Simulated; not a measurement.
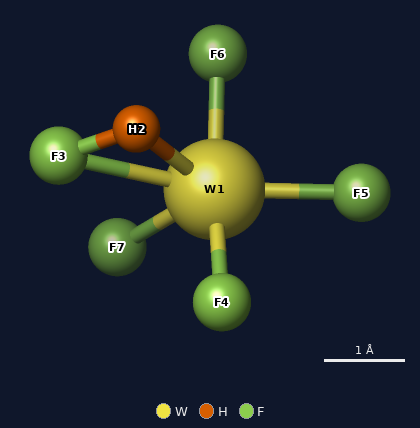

The input geometry (ball-and-stick view, seen at a tilt; atoms are numbered from 1 in the order of the input). Sticks mark near contacts. Bond lengths as drawn: F–H 1.17 Å, F–W 1.84 to 2.16 Å and H–W 1.81 Å.

**Molecular dynamics of WHF₅ (part 1 of 3)**

WHF₅, computed with RKS B3LYP-D4/def2-SVP.

It belongs to a series of runs on one base structure; here: dynamics from the highest image of the converged band. Figures and captions count atoms from 1; the log counts them from 0 in places.

**Output**
```
Engine: dft, aarch64-unknown-linux-gnu
Functional definition: B3LYP
  parameter a0 = 0.2
  parameter ax = 0.72
  parameter ac = 0.81
  exchange = (1 - a0 - ax)*slater_x + ax*b88_x + a0*exact_x
  correlation = (1 - ac)*vwn_rpa_c + ac*lyp_c
1102 factors; integrals over basis functions are off by at most 2.6e-4 eV
mean field evaluation 1: about -15409.1467 eV, gradient 7.8e1 eV
mean field evaluation 2: about -15267.9058 eV, gradient 2.9e2 eV
mean field evaluation 4: about -15419.1452 eV, gradient 2.2e1 eV
mean field evaluation 8: about -15419.9520 eV, gradient 1.6e-1 eV
mean field evaluation 16: about -15420.0269 eV, gradient 1.5e-4 eV
mean field -15420.02687819 eV, -566.6755357038 hartree, gradient 7.8e-5 eV, S^2 0.000000; 0 other end points of the search recorded, 0 dependent functions left out
the calculation of the forces begins
reference -15420.02718322 eV, -566.6755469137 hartree; 30, 30 occupied and 77, 77 virtual orbitals, 1102 factors
md step     0: t =     0.00 fs  T =   300.0 K  F+E_penalty+E_count = -15420.24637267 eV  E_kin = 0.193890 eV  conserved = -15420.05248267 eV  (33 SCF iters)
these checks for a lower state are left out or cut short: starts, cluster_reference, orbital_swaps, neighbouring_geometries, increment
1102 factors; integrals over basis functions are off by at most 2.6e-4 eV
mean field -15420.02425281 eV, -566.6754392229 hartree, gradient 1.1e-5 eV, S^2 0.000000; 0 other end points of the search recorded, 0 dependent functions left out
the calculation of the forces begins
reference -15420.02455771 eV, -566.6754504278 hartree; 30, 30 occupied and 77, 77 virtual orbitals, 1102 factors
md step     1: t =     0.50 fs  T =   296.3 K  F+E_penalty+E_count = -15420.24396393 eV  E_kin = 0.191491 eV  conserved = -15420.05247342 eV  (41 SCF iters, 9 dispersion substeps)
[... from here on the SCF iterations and repeated set-up lines of each step are left out, up to the last step ...]
md step     2: t =     1.00 fs  T =   286.3 K  F+E_penalty+E_count = -15420.23749203 eV  E_kin = 0.185058 eV  conserved = -15420.05243386 eV  (41 SCF iters, 9 dispersion substeps)
md step     3: t =     1.50 fs  T =   271.1 K  F+E_penalty+E_count = -15420.22760539 eV  E_kin = 0.175237 eV  conserved = -15420.05236821 eV  (40 SCF iters, 9 dispersion substeps)
md step     4: t =     2.00 fs  T =   252.3 K  F+E_penalty+E_count = -15420.21536477 eV  E_kin = 0.163081 eV  conserved = -15420.05228387 eV  (40 SCF iters, 9 dispersion substeps)
md step     5: t =     2.50 fs  T =   232.0 K  F+E_penalty+E_count = -15420.20212025 eV  E_kin = 0.149928 eV  conserved = -15420.05219230 eV  (40 SCF iters, 9 dispersion substeps)
md step     6: t =     3.00 fs  T =   212.3 K  F+E_penalty+E_count = -15420.18932804 eV  E_kin = 0.137221 eV  conserved = -15420.05210724 eV  (40 SCF iters, 9 dispersion substeps)
md step     7: t =     3.50 fs  T =   195.4 K  F+E_penalty+E_count = -15420.17833687 eV  E_kin = 0.126295 eV  conserved = -15420.05204173 eV  (40 SCF iters, 9 dispersion substeps)
md step     8: t =     4.00 fs  T =   182.9 K  F+E_penalty+E_count = -15420.17018421 eV  E_kin = 0.118178 eV  conserved = -15420.05200586 eV  (40 SCF iters, 9 dispersion substeps)
md step     9: t =     4.50 fs  T =   175.5 K  F+E_penalty+E_count = -15420.16544176 eV  E_kin = 0.113438 eV  conserved = -15420.05200400 eV  (40 SCF iters, 9 dispersion substeps)
md step    10: t =     5.00 fs  T =   173.5 K  F+E_penalty+E_count = -15420.16414471 eV  E_kin = 0.112110 eV  conserved = -15420.05203436 eV  (40 SCF iters, 9 dispersion substeps)
md step    11: t =     5.50 fs  T =   176.0 K  F+E_penalty+E_count = -15420.16581853 eV  E_kin = 0.113729 eV  conserved = -15420.05208919 eV  (40 SCF iters, 9 dispersion substeps)
md step    12: t =     6.00 fs  T =   181.7 K  F+E_penalty+E_count = -15420.16959822 eV  E_kin = 0.117441 eV  conserved = -15420.05215694 eV  (40 SCF iters, 9 dispersion substeps)
md step    13: t =     6.50 fs  T =   189.1 K  F+E_penalty+E_count = -15420.17441114 eV  E_kin = 0.122188 eV  conserved = -15420.05222324 eV  (40 SCF iters, 9 dispersion substeps)
md step    14: t =     7.00 fs  T =   196.4 K  F+E_penalty+E_count = -15420.17918998 eV  E_kin = 0.126914 eV  conserved = -15420.05227607 eV  (39 SCF iters, 9 dispersion substeps)
md step    15: t =     7.50 fs  T =   202.3 K  F+E_penalty+E_count = -15420.18306574 eV  E_kin = 0.130759 eV  conserved = -15420.05230631 eV  (38 SCF iters, 9 dispersion substeps)
md step    16: t =     8.00 fs  T =   206.1 K  F+E_penalty+E_count = -15420.18551355 eV  E_kin = 0.133204 eV  conserved = -15420.05230931 eV  (34 SCF iters, 9 dispersion substeps)
md step    17: t =     8.50 fs  T =   207.6 K  F+E_penalty+E_count = -15420.18643041 eV  E_kin = 0.134146 eV  conserved = -15420.05228483 eV  (38 SCF iters, 9 dispersion substeps)
md step    18: t =     9.00 fs  T =   207.2 K  F+E_penalty+E_count = -15420.18614394 eV  E_kin = 0.133907 eV  conserved = -15420.05223658 eV  (38 SCF iters, 9 dispersion substeps)
md step    19: t =     9.50 fs  T =   206.1 K  F+E_penalty+E_count = -15420.18536315 eV  E_kin = 0.133193 eV  conserved = -15420.05217030 eV  (38 SCF iters, 9 dispersion substeps)
md step    20: t =    10.00 fs  T =   205.8 K  F+E_penalty+E_count = -15420.18509241 eV  E_kin = 0.133000 eV  conserved = -15420.05209282 eV  (38 SCF iters, 9 dispersion substeps)
md step    21: t =    10.50 fs  T =   208.1 K  F+E_penalty+E_count = -15420.18652803 eV  E_kin = 0.134517 eV  conserved = -15420.05201082 eV  (38 SCF iters, 9 dispersion substeps)
md step    22: t =    11.00 fs  T =   215.1 K  F+E_penalty+E_count = -15420.19095486 eV  E_kin = 0.139025 eV  conserved = -15420.05193023 eV  (38 SCF iters, 9 dispersion substeps)
md step    23: t =    11.50 fs  T =   228.7 K  F+E_penalty+E_count = -15420.19965292 eV  E_kin = 0.147797 eV  conserved = -15420.05185605 eV  (39 SCF iters, 9 dispersion substeps)
md step    24: t =    12.00 fs  T =   250.7 K  F+E_penalty+E_count = -15420.21381751 eV  E_kin = 0.162025 eV  conserved = -15420.05179254 eV  (38 SCF iters, 9 dispersion substeps)
md step    25: t =    12.50 fs  T =   282.8 K  F+E_penalty+E_count = -15420.23449113 eV  E_kin = 0.182747 eV  conserved = -15420.05174371 eV  (37 SCF iters, 9 dispersion substeps)
md step    26: t =    13.00 fs  T =   326.1 K  F+E_penalty+E_count = -15420.26250109 eV  E_kin = 0.210787 eV  conserved = -15420.05171401 eV  (37 SCF iters, 9 dispersion substeps)
md step    27: t =    13.50 fs  T =   381.7 K  F+E_penalty+E_count = -15420.29839498 eV  E_kin = 0.246687 eV  conserved = -15420.05170796 eV  (37 SCF iters, 9 dispersion substeps)
md step    28: t =    14.00 fs  T =   449.7 K  F+E_penalty+E_count = -15420.34237064 eV  E_kin = 0.290639 eV  conserved = -15420.05173152 eV  (37 SCF iters, 9 dispersion substeps)
md step    29: t =    14.50 fs  T =   529.8 K  F+E_penalty+E_count = -15420.39419553 eV  E_kin = 0.342405 eV  conserved = -15420.05179085 eV  (37 SCF iters, 9 dispersion substeps)
md step    30: t =    15.00 fs  T =   620.8 K  F+E_penalty+E_count = -15420.45312497 eV  E_kin = 0.401234 eV  conserved = -15420.05189068 eV  (36 SCF iters, 11 dispersion substeps)
md step    31: t =    15.50 fs  T =   720.7 K  F+E_penalty+E_count = -15420.51784077 eV  E_kin = 0.465809 eV  conserved = -15420.05203200 eV  (36 SCF iters, 11 dispersion substeps)
md step    32: t =    16.00 fs  T =   826.6 K  F+E_penalty+E_count = -15420.58644895 eV  E_kin = 0.534241 eV  conserved = -15420.05220772 eV  (36 SCF iters, 11 dispersion substeps)
md step    33: t =    16.50 fs  T =   934.9 K  F+E_penalty+E_count = -15420.65659283 eV  E_kin = 0.604194 eV  conserved = -15420.05239898 eV  (36 SCF iters, 11 dispersion substeps)
md step    34: t =    17.00 fs  T =  1041.6 K  F+E_penalty+E_count = -15420.72572931 eV  E_kin = 0.673154 eV  conserved = -15420.05257533 eV  (36 SCF iters, 13 dispersion substeps)
md step    35: t =    17.50 fs  T =  1143.2 K  F+E_penalty+E_count = -15420.79156382 eV  E_kin = 0.738864 eV  conserved = -15420.05270024 eV  (34 SCF iters, 13 dispersion substeps)
md step    36: t =    18.00 fs  T =  1237.5 K  F+E_penalty+E_count = -15420.85255933 eV  E_kin = 0.799816 eV  conserved = -15420.05274365 eV  (36 SCF iters, 13 dispersion substeps)
md step    37: t =    18.50 fs  T =  1323.9 K  F+E_penalty+E_count = -15420.90833341 eV  E_kin = 0.855632 eV  conserved = -15420.05270150 eV  (36 SCF iters, 15 dispersion substeps)
md step    38: t =    19.00 fs  T =  1403.5 K  F+E_penalty+E_count = -15420.95968521 eV  E_kin = 0.907079 eV  conserved = -15420.05260656 eV  (36 SCF iters, 15 dispersion substeps)
md step    39: t =    19.50 fs  T =  1478.5 K  F+E_penalty+E_count = -15421.00810480 eV  E_kin = 0.955582 eV  conserved = -15420.05252288 eV  (36 SCF iters, 15 dispersion substeps)
md step    40: t =    20.00 fs  T =  1550.9 K  F+E_penalty+E_count = -15421.05485572 eV  E_kin = 1.002335 eV  conserved = -15420.05252087 eV  (35 SCF iters, 15 dispersion substeps)
md step    41: t =    20.50 fs  T =  1620.5 K  F+E_penalty+E_count = -15421.09999848 eV  E_kin = 1.047360 eV  conserved = -15420.05263802 eV  (35 SCF iters, 15 dispersion substeps)
md step    42: t =    21.00 fs  T =  1685.0 K  F+E_penalty+E_count = -15421.14188363 eV  E_kin = 1.089028 eV  conserved = -15420.05285561 eV  (34 SCF iters, 15 dispersion substeps)
md step    43: t =    21.50 fs  T =  1739.6 K  F+E_penalty+E_count = -15421.17742547 eV  E_kin = 1.124316 eV  conserved = -15420.05310986 eV  (36 SCF iters, 15 dispersion substeps)
md step    44: t =    22.00 fs  T =  1778.9 K  F+E_penalty+E_count = -15421.20301146 eV  E_kin = 1.149687 eV  conserved = -15420.05332480 eV  (36 SCF iters, 15 dispersion substeps)
md step    45: t =    22.50 fs  T =  1798.2 K  F+E_penalty+E_count = -15421.21560019 eV  E_kin = 1.162159 eV  conserved = -15420.05344139 eV  (36 SCF iters, 15 dispersion substeps)
md step    46: t =    23.00 fs  T =  1795.0 K  F+E_penalty+E_count = -15421.21356883 eV  E_kin = 1.160131 eV  conserved = -15420.05343786 eV  (36 SCF iters, 15 dispersion substeps)
md step    47: t =    23.50 fs  T =  1769.6 K  F+E_penalty+E_count = -15421.19704174 eV  E_kin = 1.143714 eV  conserved = -15420.05332738 eV  (36 SCF iters, 15 dispersion substeps)
md step    48: t =    24.00 fs  T =  1724.5 K  F+E_penalty+E_count = -15421.16771609 eV  E_kin = 1.114573 eV  conserved = -15420.05314319 eV  (36 SCF iters, 15 dispersion substeps)
md step    49: t =    24.50 fs  T =  1664.0 K  F+E_penalty+E_count = -15421.12838866 eV  E_kin = 1.075465 eV  conserved = -15420.05292329 eV  (35 SCF iters, 15 dispersion substeps)
md step    50: t =    25.00 fs  T =  1593.2 K  F+E_penalty+E_count = -15421.08240370 eV  E_kin = 1.029704 eV  conserved = -15420.05270009 eV  (35 SCF iters, 15 dispersion substeps)
md step    51: t =    25.50 fs  T =  1517.4 K  F+E_penalty+E_count = -15421.03317192 eV  E_kin = 0.980675 eV  conserved = -15420.05249685 eV  (35 SCF iters, 15 dispersion substeps)
md step    52: t =    26.00 fs  T =  1441.3 K  F+E_penalty+E_count = -15420.98382642 eV  E_kin = 0.931500 eV  conserved = -15420.05232625 eV  (37 SCF iters, 15 dispersion substeps)
md step    53: t =    26.50 fs  T =  1369.1 K  F+E_penalty+E_count = -15420.93702558 eV  E_kin = 0.884833 eV  conserved = -15420.05219240 eV  (37 SCF iters, 15 dispersion substeps)
md step    54: t =    27.00 fs  T =  1304.0 K  F+E_penalty+E_count = -15420.89487373 eV  E_kin = 0.842779 eV  conserved = -15420.05209438 eV  (36 SCF iters, 15 dispersion substeps)
md step    55: t =    27.50 fs  T =  1248.5 K  F+E_penalty+E_count = -15420.85892069 eV  E_kin = 0.806891 eV  conserved = -15420.05202944 eV  (33 SCF iters, 15 dispersion substeps)
md step    56: t =    28.00 fs  T =  1204.1 K  F+E_penalty+E_count = -15420.83020561 eV  E_kin = 0.778212 eV  conserved = -15420.05199334 eV  (36 SCF iters, 15 dispersion substeps)
md step    57: t =    28.50 fs  T =  1171.8 K  F+E_penalty+E_count = -15420.80932391 eV  E_kin = 0.757343 eV  conserved = -15420.05198132 eV  (36 SCF iters, 15 dispersion substeps)
md step    58: t =    29.00 fs  T =  1152.0 K  F+E_penalty+E_count = -15420.79649847 eV  E_kin = 0.744509 eV  conserved = -15420.05198947 eV  (36 SCF iters, 15 dispersion substeps)
md step    59: t =    29.50 fs  T =  1144.4 K  F+E_penalty+E_count = -15420.79164055 eV  E_kin = 0.739624 eV  conserved = -15420.05201632 eV  (36 SCF iters, 15 dispersion substeps)
md step    60: t =    30.00 fs  T =  1148.6 K  F+E_penalty+E_count = -15420.79438651 eV  E_kin = 0.742326 eV  conserved = -15420.05206053 eV  (37 SCF iters, 15 dispersion substeps)
md step    61: t =    30.50 fs  T =  1163.5 K  F+E_penalty+E_count = -15420.80411340 eV  E_kin = 0.751991 eV  conserved = -15420.05212238 eV  (37 SCF iters, 15 dispersion substeps)
md step    62: t =    31.00 fs  T =  1187.9 K  F+E_penalty+E_count = -15420.81993030 eV  E_kin = 0.767726 eV  conserved = -15420.05220390 eV  (37 SCF iters, 15 dispersion substeps)
md step    63: t =    31.50 fs  T =  1219.8 K  F+E_penalty+E_count = -15420.84065279 eV  E_kin = 0.788345 eV  conserved = -15420.05230744 eV  (37 SCF iters, 15 dispersion substeps)
md step    64: t =    32.00 fs  T =  1256.9 K  F+E_penalty+E_count = -15420.86477434 eV  E_kin = 0.812340 eV  conserved = -15420.05243476 eV  (37 SCF iters, 15 dispersion substeps)
md step    65: t =    32.50 fs  T =  1296.4 K  F+E_penalty+E_count = -15420.89045002 eV  E_kin = 0.837864 eV  conserved = -15420.05258651 eV  (36 SCF iters, 17 dispersion substeps)
md step    66: t =    33.00 fs  T =  1334.9 K  F+E_penalty+E_count = -15420.91551322 eV  E_kin = 0.862754 eV  conserved = -15420.05275921 eV  (37 SCF iters, 17 dispersion substeps)
md step    67: t =    33.50 fs  T =  1368.7 K  F+E_penalty+E_count = -15420.93756245 eV  E_kin = 0.884622 eV  conserved = -15420.05294085 eV  (36 SCF iters, 17 dispersion substeps)
md step    68: t =    34.00 fs  T =  1394.2 K  F+E_penalty+E_count = -15420.95416880 eV  E_kin = 0.901061 eV  conserved = -15420.05310818 eV  (35 SCF iters, 17 dispersion substeps)
md step    69: t =    34.50 fs  T =  1408.1 K  F+E_penalty+E_count = -15420.96324729 eV  E_kin = 0.910023 eV  conserved = -15420.05322420 eV  (34 SCF iters, 17 dispersion substeps)
md step    70: t =    35.00 fs  T =  1408.6 K  F+E_penalty+E_count = -15420.96360976 eV  E_kin = 0.910367 eV  conserved = -15420.05324294 eV  (34 SCF iters, 17 dispersion substeps)
md step    71: t =    35.50 fs  T =  1396.4 K  F+E_penalty+E_count = -15420.95562564 eV  E_kin = 0.902503 eV  conserved = -15420.05312216 eV  (34 SCF iters, 17 dispersion substeps)
md step    72: t =    36.00 fs  T =  1375.4 K  F+E_penalty+E_count = -15420.94178388 eV  E_kin = 0.888935 eV  conserved = -15420.05284870 eV  (35 SCF iters, 17 dispersion substeps)
md step    73: t =    36.50 fs  T =  1352.8 K  F+E_penalty+E_count = -15420.92679840 eV  E_kin = 0.874335 eV  conserved = -15420.05246348 eV  (34 SCF iters, 17 dispersion substeps)
md step    74: t =    37.00 fs  T =  1338.1 K  F+E_penalty+E_count = -15420.91689612 eV  E_kin = 0.864822 eV  conserved = -15420.05207389 eV  (32 SCF iters, 17 dispersion substeps)
md step    75: t =    37.50 fs  T =  1340.5 K  F+E_penalty+E_count = -15420.91816658 eV  E_kin = 0.866339 eV  conserved = -15420.05182755 eV  (36 SCF iters, 17 dispersion substeps)
md step    76: t =    38.00 fs  T =  1365.5 K  F+E_penalty+E_count = -15420.93438799 eV  E_kin = 0.882540 eV  conserved = -15420.05184813 eV  (34 SCF iters, 17 dispersion substeps)
md step    77: t =    38.50 fs  T =  1412.8 K  F+E_penalty+E_count = -15420.96525979 eV  E_kin = 0.913093 eV  conserved = -15420.05216631 eV  (34 SCF iters, 17 dispersion substeps)
md step    78: t =    39.00 fs  T =  1475.0 K  F+E_penalty+E_count = -15421.00600804 eV  E_kin = 0.953314 eV  conserved = -15420.05269448 eV  (34 SCF iters, 17 dispersion substeps)
md step    79: t =    39.50 fs  T =  1540.2 K  F+E_penalty+E_count = -15421.04869683 eV  E_kin = 0.995430 eV  conserved = -15420.05326729 eV  (36 SCF iters, 17 dispersion substeps)
md step    80: t =    40.00 fs  T =  1595.1 K  F+E_penalty+E_count = -15421.08465774 eV  E_kin = 1.030938 eV  conserved = -15420.05371985 eV  (34 SCF iters, 17 dispersion substeps)
md step    81: t =    40.50 fs  T =  1629.2 K  F+E_penalty+E_count = -15421.10692260 eV  E_kin = 1.052970 eV  conserved = -15420.05395249 eV  (34 SCF iters, 17 dispersion substeps)
md step    82: t =    41.00 fs  T =  1636.7 K  F+E_penalty+E_count = -15421.11173139 eV  E_kin = 1.057782 eV  conserved = -15420.05394970 eV  (34 SCF iters, 17 dispersion substeps)
md step    83: t =    41.50 fs  T =  1617.0 K  F+E_penalty+E_count = -15421.09881996 eV  E_kin = 1.045061 eV  conserved = -15420.05375891 eV  (34 SCF iters, 17 dispersion substeps)
md step    84: t =    42.00 fs  T =  1574.1 K  F+E_penalty+E_count = -15421.07076722 eV  E_kin = 1.017312 eV  conserved = -15420.05345508 eV  (36 SCF iters, 17 dispersion substeps)
md step    85: t =    42.50 fs  T =  1514.5 K  F+E_penalty+E_count = -15421.03191388 eV  E_kin = 0.978803 eV  conserved = -15420.05311132 eV  (36 SCF iters, 17 dispersion substeps)
md step    86: t =    43.00 fs  T =  1445.9 K  F+E_penalty+E_count = -15420.98729075 eV  E_kin = 0.934510 eV  conserved = -15420.05278080 eV  (36 SCF iters, 17 dispersion substeps)
md step    87: t =    43.50 fs  T =  1376.0 K  F+E_penalty+E_count = -15420.94180532 eV  E_kin = 0.889310 eV  conserved = -15420.05249571 eV  (36 SCF iters, 17 dispersion substeps)
md step    88: t =    44.00 fs  T =  1311.3 K  F+E_penalty+E_count = -15420.89973956 eV  E_kin = 0.847470 eV  conserved = -15420.05226968 eV  (37 SCF iters, 17 dispersion substeps)
md step    89: t =    44.50 fs  T =  1257.0 K  F+E_penalty+E_count = -15420.86452144 eV  E_kin = 0.812418 eV  conserved = -15420.05210305 eV  (37 SCF iters, 17 dispersion substeps)
md step    90: t =    45.00 fs  T =  1217.2 K  F+E_penalty+E_count = -15420.83869020 eV  E_kin = 0.786701 eV  conserved = -15420.05198895 eV  (37 SCF iters, 17 dispersion substeps)
md step    91: t =    45.50 fs  T =  1194.6 K  F+E_penalty+E_count = -15420.82397554 eV  E_kin = 0.772057 eV  conserved = -15420.05191866 eV  (37 SCF iters, 17 dispersion substeps)
md step    92: t =    46.00 fs  T =  1190.7 K  F+E_penalty+E_count = -15420.82142445 eV  E_kin = 0.769541 eV  conserved = -15420.05188325 eV  (37 SCF iters, 17 dispersion substeps)
```

Time and hardware: a run of the B3LYP-D4/def2-SVP dynamics calculation behind this (7 atoms in its input) needed 11 min on 2 threads of Arm Neoverse V2, with a peak memory of 0.25 GiB. Command: `dft run input.yaml --threads 2 --pin off --max-ram 3072MiB --backend cpu --events-out ev --progress --plain --runs-dir out`. The host was shared with other jobs. The program was a development build.
